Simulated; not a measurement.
# Zn2Os: which structure is lowest, part 4 of 4

Which of 2 starting structures gives the lowest energy for Zn2Os? Each is relaxed alike.

DFT PBE, scalar-relativistic, plane waves, PAW.

## 7. Rough relaxation on the coarse mesh (candidate B)

input.yaml

```yaml
crystal:
  lattice:
    - [3.9545065256, 0.0, 0.0]
    - [0.0, 3.9545065256, 0.0]
    - [0.0, 0.0, 2.6050561555]
  atoms:
    - { symbol: Zn, position: [0.0, 0.5, 0.5] }
    - { symbol: Zn, position: [0.5, 0.0, 0.5] }
    - { symbol: Os, position: [0.0, 0.0, 0.0] }
basis:
  ecutwfc: 420
kpoints:
  mp_grid: { grid: [4, 4, 6] }
hamiltonian:
  xc: pbe
scf:
  occupations: { method: gaussian, width: 0.1 }
  lower_state_search: "off"
output:
  forces: true
  stress: true
  eigenvalues: true
relax:
  adjacent_minimum: "off"
  f_tol: 0.04
  max_steps: 70
  cell: { stress_tol: 0.4 }
```

Run with:

```bash
dft run input.yaml --threads 1 --pin off --max-ram 2560MiB --backend cpu --events-out ev --progress --plain --runs-dir out
```

The program printed:

```text
Warning: RAYON_NUM_THREADS=1 ignored (pool sized by the plan → 1); use --threads N
Engine: dft, aarch64-unknown-linux-gnu
Pseudopotentials: kind: paw
Pseudopotential: Zn, paw, valence charge 12, recommended cutoff 420 eV (normal), Zn.paw
Pseudopotential: Os, paw, valence charge 16, recommended cutoff 420 eV (normal), Os.paw
Functional definition: PBE
  parameter kappa = 0.804
  parameter beta = 0.06672455060314922
  exchange = pbe_x(kappa = kappa, mu = beta*pi^2/3)
  correlation = pbe_c(beta = beta)
Crystal: 3 atoms, lattice volume = 40.738 Å³
Basis set: ecut = 420 eV, 809 PW (Γ), exchange–correlation on 54×54×36 points (8 copies of the dense FFT grid, shifted against one another)
Bands: 24, of which v1, the nominal top of the filled ones, is band 20 counted from 1 (19 counted from 0)
Symmetry: 16 space group operations
Space group: P4/mmm (ITA 123), of the structure as read, at distance tolerance 3.4e-5 Å
k-points: 24 of 96
Non-local potential: Zn, projectors of the file, l = 0: 2, l = 1: 2, l = 2: 3, l = 3: 1
Non-local potential: Os, projectors of the file, l = 0: 3, l = 1: 2, l = 2: 2, l = 3: 1
PAW form: soft (Blöchl's): semilocal exchange-correlation on the pseudo side does not see the compensation charge
PAW one-centre angular grid: Zn, 590 points (default); XC on 64 Gauss nodes
PAW one-centre angular grid: Os, 590 points (default); XC on 64 Gauss nodes
Initial density: superposition of atomic densities (neutral atoms: chi_scale 0, normalization atom), corrected by the library's trained network
Initial wavefunctions: pseudopotential atomic-orbital guess
Functional: x = pbe(κ = 0.804, μ = 0.2195149727645171), c = pbe(β = 0.06672455060314922)
SCF iter   1: F=—  HF=-18020.210004 eV  |F-HF|=—  |Δ(HF+E_count)|=         —  Δρ=1.69e-2  dr2=2.01e-1  ethr=1.77e-3  ⟨swp⟩=5.7  Hψ=2434  notcnv=0
preconditioner: auto → LDOS  [metal: Δε(μ)=0.040 eV  Ē_g=10.386 eV  σ=0.100 eV  W_gap=0.22  n_scr=10 (ndim 8)  ℏωp=32.9 eV  f_vac=0.023  D(μ)=3.19/eV (n_scr^D=38)  β→1.0]
SCF iter   2: F=—  HF=-18020.177020 eV  |F-HF|=—  |Δ(HF+E_count)|=   3.30e-2  Δρ=1.08e-2  dr2=2.87e-2  ethr=5.02e-4  ⟨swp⟩=2.4  Hψ=1018  notcnv=0  defer=1
SCF iter   3: F=—  HF=-18020.175886 eV  |F-HF|=—  |Δ(HF+E_count)|=   1.13e-3  Δρ=8.24e-3  dr2=2.05e-2  ethr=7.17e-5  ⟨swp⟩=2.0  Hψ=1052  notcnv=0  defer=1
SCF iter   4: F=—  HF=-18020.169585 eV  |F-HF|=—  |Δ(HF+E_count)|=   6.30e-3  Δρ=2.75e-3  dr2=4.93e-3  ethr=5.13e-5  ⟨swp⟩=2.0  Hψ=1037  notcnv=0  defer=1
SCF iter   5: F=—  HF=-18020.168821 eV  |F-HF|=—  |Δ(HF+E_count)|=   7.63e-4  Δρ=7.02e-4  dr2=3.17e-4  ethr=1.23e-5  ⟨swp⟩=1.1  Hψ=577  notcnv=0  defer=1
SCF iter   6: F=—  HF=-18020.168806 eV  |F-HF|=—  |Δ(HF+E_count)|=   1.50e-5  Δρ=1.17e-4  dr2=2.98e-6  ethr=7.92e-7  ⟨swp⟩=2.2  Hψ=730  notcnv=0  defer=1
SCF iter   7: F=—  HF=-18020.168787 eV  |F-HF|=—  |Δ(HF+E_count)|=   1.94e-5  Δρ=4.86e-5  dr2=1.29e-6  ethr=7.45e-9  ⟨swp⟩=2.2  Hψ=989  notcnv=0  defer=1
SCF iter   8: F=-18020.168787 eV  HF=-18020.168787 eV  |F-HF|=2.00e-8  |Δ(HF+E_count)|=   6.82e-9  Δρ=9.38e-6  dr2=4.91e-8  ethr=2.50e-10  ⟨swp⟩=4.3  Hψ=2719  notcnv=0
SCF 1 converged in 8 iterations: F = -18020.168787 eV  dr2 = 4.91e-8
relax step   1: F+E_penalty+E_count = -18020.16878706 eV  Δ(F+E_penalty+E_count) = +0.000e0 eV  max|allowed force component| = 1.893e-29 eV/Å  Δτ_max = 0.0000 Å  P = +58.176 GPa  Ω = 40.738 Å³  (8 SCF iters, dr2 threshold 1.00e-7 eV, accepted)
Crystal: 3 atoms, lattice volume = 46.568 Å³
Basis set: ecut = 420 eV, 929 PW (Γ), exchange–correlation on 54×54×36 points (8 copies of the dense FFT grid, shifted against one another)
Initial density: handed on by an earlier stage of this run
Initial wavefunctions: those handed on with the density
iter 1 solved again at ethr=3.52e-4 eV; its pass at ethr=3.10e-3 eV (dr2=1.41e-1 eV) is discarded
SCF iter   1: F=—  HF=-18021.560111 eV  |F-HF|=—  |Δ(HF+E_count)|=         —  Δρ=1.71e-2  dr2=1.44e-1  ethr=3.52e-4  ⟨swp⟩=1.0  Hψ=3562  notcnv=0
preconditioner: auto → LDOS  [metal: Δε(μ)=0.051 eV  Ē_g=9.663 eV  σ=0.100 eV  W_gap=0.28  n_scr=10 (ndim 8)  ℏωp=30.8 eV  f_vac=0.052  D(μ)=3.35/eV (n_scr^D=38)  β→1.0]
SCF iter   2: F=—  HF=-18021.545186 eV  |F-HF|=—  |Δ(HF+E_count)|=   1.49e-2  Δρ=1.40e-2  dr2=5.01e-2  ethr=3.52e-4  ⟨swp⟩=2.2  Hψ=1065  notcnv=0
SCF iter   3: F=—  HF=-18021.534344 eV  |F-HF|=—  |Δ(HF+E_count)|=   1.08e-2  Δρ=7.57e-3  dr2=1.88e-2  ethr=1.25e-4  ⟨swp⟩=2.0  Hψ=1244  notcnv=0  defer=1
SCF iter   4: F=—  HF=-18021.528438 eV  |F-HF|=—  |Δ(HF+E_count)|=   5.91e-3  Δρ=3.13e-3  dr2=3.77e-3  ethr=4.70e-5  ⟨swp⟩=2.0  Hψ=821  notcnv=0  defer=1
SCF iter   5: F=—  HF=-18021.527522 eV  |F-HF|=—  |Δ(HF+E_count)|=   9.16e-4  Δρ=6.02e-4  dr2=1.53e-4  ethr=9.43e-6  ⟨swp⟩=2.0  Hψ=894  notcnv=0  defer=1
SCF iter   6: F=—  HF=-18021.527476 eV  |F-HF|=—  |Δ(HF+E_count)|=   4.62e-5  Δρ=9.31e-5  dr2=2.11e-6  ethr=3.83e-7  ⟨swp⟩=2.0  Hψ=961  notcnv=0  defer=1
SCF iter   7: F=—  HF=-18021.527478 eV  |F-HF|=—  |Δ(HF+E_count)|=   1.37e-6  Δρ=2.61e-5  dr2=5.09e-7  ethr=7.50e-10  ⟨swp⟩=7.1  Hψ=3106  notcnv=0
SCF iter   8: F=-18021.527478 eV  HF=-18021.527478 eV  |F-HF|=1.17e-8  |Δ(HF+E_count)|=   4.40e-8  Δρ=6.93e-6  dr2=2.52e-8  ethr=7.50e-10  ⟨swp⟩=4.9  Hψ=2162  notcnv=0
SCF 2 converged in 8 iterations: F = -18021.527478 eV  dr2 = 2.52e-8
relax step   2: F+E_penalty+E_count = -18021.52747752 eV  Δ(F+E_penalty+E_count) = -1.359e0 eV  max|allowed force component| = 2.314e-29 eV/Å  Δτ_max = 0.0000 Å  P = +19.807 GPa  Ω = 46.568 Å³  energy of the carried Pulay correction = -5.963e-3 eV  (8 SCF iters, dr2 threshold 3.00e-7 eV, accepted)
Crystal: 3 atoms, lattice volume = 50.433 Å³
Basis set: ecut = 420 eV, 1017 PW (Γ), exchange–correlation on 54×54×36 points (8 copies of the dense FFT grid, shifted against one another)
iter 1 solved again at ethr=1.34e-4 eV; its pass at ethr=3.10e-3 eV (dr2=5.36e-2 eV) is discarded
SCF iter   1: F=—  HF=-18021.969326 eV  |F-HF|=—  |Δ(HF+E_count)|=         —  Δρ=9.93e-3  dr2=5.40e-2  ethr=1.34e-4  ⟨swp⟩=1.7  Hψ=3586  notcnv=0
preconditioner: auto → LDOS  [insulator: Δε(μ)=0.141 eV  Ē_g=9.129 eV  σ=0.100 eV  W_gap=0.66  n_scr=10 (ndim 8)  ℏωp=29.6 eV  f_vac=0.066  D(μ)=1.39/eV (n_scr^D=8)  ε∞_Penn≈11.5  β→1.0]
SCF iter   2: F=—  HF=-18021.965959 eV  |F-HF|=—  |Δ(HF+E_count)|=   3.37e-3  Δρ=7.72e-3  dr2=1.99e-2  ethr=1.34e-4  ⟨swp⟩=2.0  Hψ=1043  notcnv=0
SCF iter   3: F=—  HF=-18021.961196 eV  |F-HF|=—  |Δ(HF+E_count)|=   4.76e-3  Δρ=4.02e-3  dr2=5.38e-3  ethr=4.99e-5  ⟨swp⟩=2.0  Hψ=1191  notcnv=0
SCF iter   4: F=—  HF=-18021.959206 eV  |F-HF|=—  |Δ(HF+E_count)|=   1.99e-3  Δρ=1.12e-3  dr2=6.06e-4  ethr=1.35e-5  ⟨swp⟩=2.0  Hψ=828  notcnv=0
SCF iter   5: F=—  HF=-18021.959077 eV  |F-HF|=—  |Δ(HF+E_count)|=   1.29e-4  Δρ=1.56e-4  dr2=7.29e-6  ethr=1.51e-6  ⟨swp⟩=2.0  Hψ=946  notcnv=0
SCF iter   6: F=—  HF=-18021.959122 eV  |F-HF|=—  |Δ(HF+E_count)|=   4.52e-5  Δρ=2.54e-5  dr2=2.45e-7  ethr=7.50e-10  ⟨swp⟩=5.3  Hψ=3459  notcnv=0
SCF iter   7: F=-18021.959123 eV  HF=-18021.959123 eV  |F-HF|=1.56e-9  |Δ(HF+E_count)|=   3.38e-7  Δρ=4.13e-6  dr2=9.24e-9  ethr=6.12e-10  ⟨swp⟩=3.0  Hψ=2485  notcnv=0
SCF 3 converged in 7 iterations: F = -18021.959123 eV  dr2 = 9.24e-9
relax step   3: F+E_penalty+E_count = -18021.95912258 eV  Δ(F+E_penalty+E_count) = -4.316e-1 eV  max|allowed force component| = 1.466e-29 eV/Å  Δτ_max = 0.0000 Å  P = +5.763 GPa  Ω = 50.433 Å³  energy of the carried Pulay correction = -9.422e-3 eV  (7 SCF iters, dr2 threshold 3.00e-7 eV, accepted)
[... 11 lines left out ...]
relax step   4: F+E_penalty+E_count = -18022.04264704 eV  Δ(F+E_penalty+E_count) = -8.352e-2 eV  max|allowed force component| = 3.944e-30 eV/Å  Δτ_max = 0.0000 Å  P = +0.613 GPa  Ω = 52.599 Å³  energy of the carried Pulay correction = -1.120e-2 eV  (6 SCF iters, dr2 threshold 3.00e-7 eV, accepted)
[... 9 lines left out ...]
relax step   5: F+E_penalty+E_count = -18022.04402162 eV  Δ(F+E_penalty+E_count) = -1.375e-3 eV  max|allowed force component| = 4.536e-30 eV/Å  Δτ_max = 0.0000 Å  P = +0.227 GPa  Ω = 52.660 Å³  energy of the carried Pulay correction = -1.126e-2 eV  (5 SCF iters, dr2 threshold 3.00e-7 eV, accepted)
[... 13 lines left out ...]
relax step   6: F+E_penalty+E_count = -18022.08352164 eV  Δ(F+E_penalty+E_count) = -3.950e-2 eV  max|allowed force component| = 4.207e-30 eV/Å  Δτ_max = 0.0000 Å  P = +1.406 GPa  Ω = 52.660 Å³  stress off target by 1.88e0 GPa  SCF on the basis re-selected at this cell (its energy is not comparable with the rows above)  (8 SCF iters)
[... 10 lines left out ...]
relax step   7: F+E_penalty+E_count = -18022.08768247 eV  Δ(F+E_penalty+E_count) = -4.161e-3 eV  max|allowed force component| = 1.354e-29 eV/Å  Δτ_max = 0.0000 Å  P = +0.088 GPa  Ω = 53.306 Å³  energy of the carried Pulay correction = -3.871e-4 eV  (5 SCF iters, dr2 threshold 3.00e-7 eV, accepted)
Basis set: ecut = 420 eV, 1057 PW (Γ), exchange–correlation on 64×64×36 points (8 copies of the dense FFT grid, shifted against one another)
iter 1 solved again at ethr=1.25e-7 eV; its pass at ethr=3.10e-3 eV (dr2=4.98e-5 eV) is discarded
SCF iter   1: F=—  HF=-18022.087468 eV  |F-HF|=—  |Δ(HF+E_count)|=         —  Δρ=2.55e-4  dr2=8.91e-7  ethr=1.25e-7  ⟨swp⟩=3.5  Hψ=3986  notcnv=0
preconditioner: auto → LDOS  [metal: Δε(μ)=0.029 eV  Ē_g=8.786 eV  σ=0.100 eV  W_gap=0.16  n_scr=10 (ndim 8)  ℏωp=28.8 eV  f_vac=0.080  D(μ)=0.98/eV (n_scr^D=4)  β→1.0]
SCF iter   2: F=—  HF=-18022.088049 eV  |F-HF|=—  |Δ(HF+E_count)|=   5.81e-4  Δρ=4.06e-5  dr2=7.97e-7  ethr=2.23e-9  ⟨swp⟩=2.7  Hψ=1049  notcnv=0
SCF iter   3: F=—  HF=-18022.088048 eV  |F-HF|=—  |Δ(HF+E_count)|=   9.32e-7  Δρ=3.73e-5  dr2=4.20e-7  ethr=1.99e-9  ⟨swp⟩=2.0  Hψ=958  notcnv=0
SCF iter   4: F=—  HF=-18022.088049 eV  |F-HF|=—  |Δ(HF+E_count)|=   6.28e-7  Δρ=1.12e-5  dr2=5.14e-8  ethr=1.05e-9  ⟨swp⟩=2.0  Hψ=839  notcnv=0
SCF iter   5: F=—  HF=-18022.088049 eV  |F-HF|=—  |Δ(HF+E_count)|=   4.31e-8  Δρ=3.72e-6  dr2=4.49e-9  ethr=1.29e-10  ⟨swp⟩=2.0  Hψ=937  notcnv=0
SCF iter   6: F=-18022.088049 eV  HF=-18022.088049 eV  |F-HF|=0.00e0  |Δ(HF+E_count)|=  3.20e-10  Δρ=4.47e-7  dr2=8.72e-11  ethr=4.80e-12  ⟨swp⟩=5.0  Hψ=2262  notcnv=0
SCF 8 converged in 6 iterations: F = -18022.088049 eV  dr2 = 8.72e-11
relax step   8: F+E_penalty+E_count = -18022.08804866 eV  Δ(F+E_penalty+E_count) = -3.662e-4 eV  max|allowed force component| = 1.058e-29 eV/Å  Δτ_max = 0.0000 Å  P = +0.080 GPa  Ω = 53.306 Å³  stress off target by 1.88e-1 GPa  SCF on the basis re-selected at this cell (its energy is not comparable with the rows above)  (6 SCF iters)
basis re-selected at this cell: Δ(F+E_penalty+E_count) = -3.662e-4 eV, ΔP = -0.008 GPa vs the last step (what re-selecting the basis moved, of the pressure what is left beyond the Pulay correction that the steps carried, after the strain that the cell walked since its last selection, with what the two solves' SCF thresholds leave and, on support functions, any second-order correction that the steps lacked; it is no measure of the basis error at this ecutwfc). The dense FFT grid was sized anew with the basis: this SCF ran on 32×32×18 points, the steps before it on 30×30×18, so part of this shift can come from that change (see relax.cell in the input reference). This SCF's stress stands 1.88e-1 GPa from its target on what of the cell is left free (relax.cell.stress_tol is 4.00e-1 GPa) and its largest allowed force component is 1.06e-29 eV/Å (relax.f_tol is 4.00e-2 eV/Å): within both
SCF converged after 6 iterations
Free energy (F): -18022.088049 eV
Harris-Foulkes:  -18022.088049 eV  (|F-HF|=0.00e0)
Internal energy: -18022.083155 eV  (E = F + TS)
E sigma→0 (E₀):  -18022.085602 eV
Entropy (-TS):   -0.004893 eV (-1.631 meV/atom)
Fermi energy:    11.732035 eV
--- Per-component energies (eV) ---
  E_band       = -140.922642
  E_kinetic    = 823.697644
  E_local      = -5005.266245  (includes V_loc(G=0)·N_el)
  E_nonlocal   = 1218.732794
  E_hartree    = 2100.684751
  E_xc         = -541.504722
  E_vxc        = -388.291636  (∫ρ·V_xc dr)
  E_paw        = -12660.405237  (= ΣΔE_a)
  E_vpaw       = -991.164413  (= ΣTr[D̂ρ^β])
  E_aug_tail   = -0.000810  (compensation charges beyond the density's cutoff)
  E_ewald      = -3958.021330
  E_smearing   = -0.004893  (= −TS)
  E_closure    = 0.000000  (closes the sum)
  Σ components = -18022.088049   (vs F -18022.088049, Δ=0.00e0)
--- Forces (eV/Å), atoms counted from 1 ---
  atom   1  Zn     0.00000000     0.00000000     0.00000000
  atom   2  Zn     0.00000000     0.00000000     0.00000000
  atom   3  Os     0.00000000    -0.00000000     0.00000000
  max |Σ_I F_I| component: 1.93e-29 eV/Å
--- Stress (GPa, compression-positive) ---
        0.188404      -0.000000       0.000000
       -0.000000       0.188404       0.000000
        0.000000       0.000000      -0.137630
  P = ⅓ Tr σ = 0.0797 GPa (0.797 kbar)
--- Band table (eV; the first three rows and the last of 24) ---
  k-point 0: bands = ["-73.8620", "-33.2249", "-33.2249", "-33.0971", "2.6681", "4.2784", "4.2834", "4.6553", "5.0253", "5.0751", "5.2416", "5.2416", "5.4438", "5.4567", "5.4567", "7.5704", "7.9073", "10.7185", "11.3294", "11.3294", "12.8951", "12.8951", "16.1651", "16.3791"]
  k-point 1: bands = ["-73.8492", "-33.2962", "-33.2041", "-33.2041", "3.4082", "4.5854", "4.6402", "4.7450", "5.1051", "5.1084", "5.1084", "5.1411", "5.3259", "5.3259", "5.4553", "7.8063", "8.8852", "9.9455", "9.9455", "10.8224", "14.0922", "14.0922", "16.1430", "16.6163"]
  k-point 2: bands = ["-73.8236", "-33.6811", "-33.1620", "-33.1620", "4.6896", "4.8565", "4.8565", "4.9264", "5.0917", "5.0917", "5.1305", "5.2189", "5.3886", "5.4783", "5.9186", "8.3015", "8.3015", "8.5726", "10.8948", "11.0579", "16.0909", "16.1118", "16.3485", "16.3485"]
  k-point 23: bands = ["-73.8108", "-33.8659", "-33.1409", "-33.1409", "4.2827", "4.4112", "4.4112", "4.5264", "4.6600", "5.0550", "5.2117", "5.2117", "5.6058", "5.6058", "8.2337", "8.2337", "11.1402", "11.7515", "12.1289", "12.1289", "12.2301", "12.3692", "14.5340", "16.9611"]
--- Relaxed structure (6 steps of the walk, 6 accepted, 2 SCFs on fresh bases) ---
  F+E_penalty+E_count = -18022.08804866 eV   max|allowed force component| = 1.058e-29 eV/Å   (the final SCF, on the basis selected at the relaxed cell)
  cell:  # Å, volume = 53.3061 Å³
    - [4.509511489413261, -1.9920859116002892e-33, 0.0]
    - [-1.9920859116002892e-33, 4.509511489413261, 0.0]
    - [0.0, 0.0, 2.621307445005522]
  atoms:
    - { symbol: Zn, position: [1.4315770518803733e-35, 0.5, 0.5] }
    - { symbol: Zn, position: [0.5, 6.896301412713022e-37, 0.5] }
    - { symbol: Os, position: [-1.2246880094989882e-35, -1.105786261003941e-36, 0.0] }
```

It took 17 s on 1 thread of Arm Neoverse V1, shared host; peak memory 0.34 GiB.

Relaxation path:

```
step  energy from step 1 (eV/cell)  largest force component (eV/Å)  pressure (GPa)  volume (Å³)
   1                        0.0000                          0.0000           58.18        40.74
   2                       -1.3587                          0.0000           19.81        46.57
   3                       -1.7903                          0.0000            5.76        50.43
   4                       -1.8739                          0.0000            0.61        52.60
   5                       -1.8752                          0.0000            0.23        52.66
   6                       -1.9147                          0.0000            1.41        52.66
   7                       -1.9189                          0.0000            0.09        53.31
   8                       -1.9193                          0.0000            0.08        53.31
```

Step 1 is the start. Steps 6, 8 each repeat the geometry before them on a plane-wave basis chosen anew, so the energy can jump there without any move.

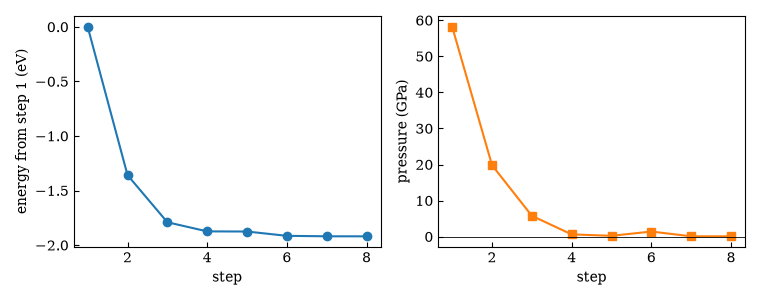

Energy and pressure along the relaxation.

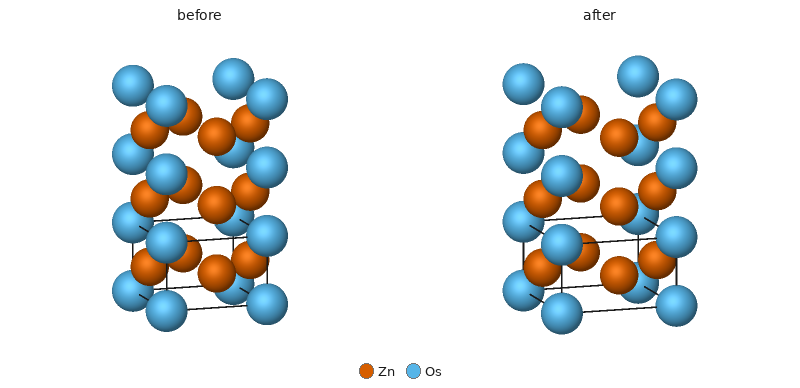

The structure before (left) and after (right) the relaxation, drawn at the same scale.

|  | before | after | change |
| --- | --- | --- | --- |
| a (Å) | 3.955 | 4.510 | +14.0 % |
| b (Å) | 3.955 | 4.510 | +14.0 % |
| c (Å) | 2.605 | 2.621 | +0.6 % |
| volume (Å³/atom) | 13.58 | 17.77 | +30.9 % |
| shortest distance (Å) | 2.368 | 2.608 | +10.1 % |
| space group (0.01 Å) | P4/mmm | P4/mmm | same |

The run keeps the 16 symmetry operations of the start, so it could not have lowered the symmetry.

## 8. Full relaxation (candidate B)

input.yaml

```yaml
crystal:
  lattice:
    - [4.5095114894, 0.0, 0.0]
    - [0.0, 4.5095114894, 0.0]
    - [0.0, 0.0, 2.621307445]
  atoms:
    - { symbol: Zn, position: [0.0, 0.5, 0.5] }
    - { symbol: Zn, position: [0.5, 0.0, 0.5] }
    - { symbol: Os, position: [0.0, 0.0, 0.0] }
basis:
  ecutwfc: 420
kpoints:
  mp_grid: { grid: [10, 10, 18] }
hamiltonian:
  xc: pbe
scf:
  occupations: { method: gaussian, width: 0.1 }
output:
  forces: true
  stress: true
  eigenvalues: true
relax:
  adjacent_minimum: "off"
  f_tol: 0.01
  max_steps: 80
  cell: { stress_tol: 0.05 }
```

Run with:

```bash
dft run input.yaml --threads 1 --pin off --max-ram 2560MiB --backend cpu --events-out ev --progress --plain --runs-dir out
```

The program printed (excerpt; [...] marks lines left out):

```text
Warning: RAYON_NUM_THREADS=1 ignored (pool sized by the plan → 1); use --threads N
[...]
[... 4 set-up lines as earlier in the session ...]
[...]
Crystal: 3 atoms, lattice volume = 53.306 Å³
[...]
  cell:  # Å, volume = 53.1022 Å³
    - [4.500079728370201, -1.1538455219156086e-34, 1.442306902394511e-33]
    - [-1.1538455219156086e-34, 4.500079728370201, 8.076918653409262e-34]
    - [8.551579093901248e-34, 4.694984600573234e-34, 2.6222381969810744]
  atoms:
    - { symbol: Zn, position: [1.3408864695972572e-35, 0.5, 0.5] }
    - { symbol: Zn, position: [0.5, 7.785343939600472e-37, 0.5] }
    - { symbol: Os, position: [-2.7417270387293886e-35, -3.892671969800235e-37, 4.118046071574423e-84] }
```

Run time: 62 s. Hardware: 1 thread of Arm Neoverse V1, shared host; peak memory 0.5 GiB.

Relaxation path:

```csv
step,energy from step 1 (eV/cell),largest force component (eV/Å),pressure (GPa),volume (Å³)
1,0.0000,0.0000,-0.41,53.31
2,-0.0004,0.0000,0.12,53.06
3,-0.0004,0.0000,0.00,53.10
4,-0.0003,0.0000,0.00,53.10
```

Step 1 is the start. Step 4 repeats the geometry before it on a plane-wave basis chosen anew for that cell, so its energy need not be comparable with the rows above.

|  | before | after | change |
| --- | --- | --- | --- |
| a (Å) | 4.510 | 4.500 | -0.2 % |
| b (Å) | 4.510 | 4.500 | -0.2 % |
| c (Å) | 2.621 | 2.622 | 0.0 % |
| volume (Å³/atom) | 17.77 | 17.70 | -0.4 % |
| shortest distance (Å) | 2.608 | 2.604 | -0.1 % |
| space group (0.01 Å) | P4/mmm | P4/mmm | same |

Forces and stress were held to the start's 16 operations: a distortion of lower symmetry was not tested.

## 9. Results

The summary covers parts 1 to 4. Changes of volume or cell count from the first structure of part 1.

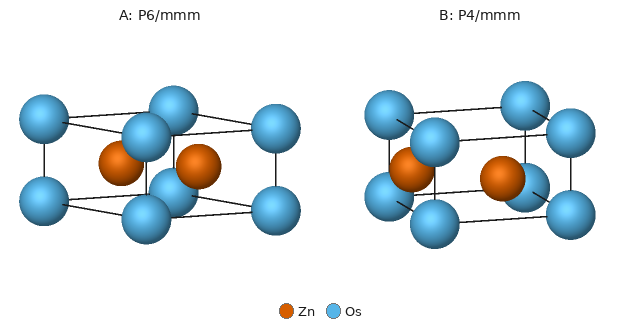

The relaxed structures, one cell each, at one scale.

Formation energies count from the elements, computed with the same settings in runs not shown here.

| candidate | start | space group at the end | atoms | volume (Å³/atom) | energy above the lowest (meV/atom) | gap on the mesh (eV) | formation energy (eV/atom) |
| --- | --- | --- | --- | --- | --- | --- | --- |
| B | Hg2Rh type (P4/mmm, No. 123) | P4/mmm | 3 | 17.70 | 0.0 | 0.00 | +0.158 |
| A | YCd2 type (P-3m1, No. 164) | P6/mmm | 3 | 13.97 | 12.8 | 0.00 | +0.171 |

**Reading.** The lowest is B, in P4/mmm; A follows 13 meV/atom higher. The ranking holds among these candidates alone. Candidate A ended in another space group than at the start: P-3m1 to P6/mmm. The lowest formation energy here, +0.16 eV/atom, is positive, so the elements lie lower than the structures tried; another structure of the compound can lie lower. Spin-orbit coupling is left out for Os.
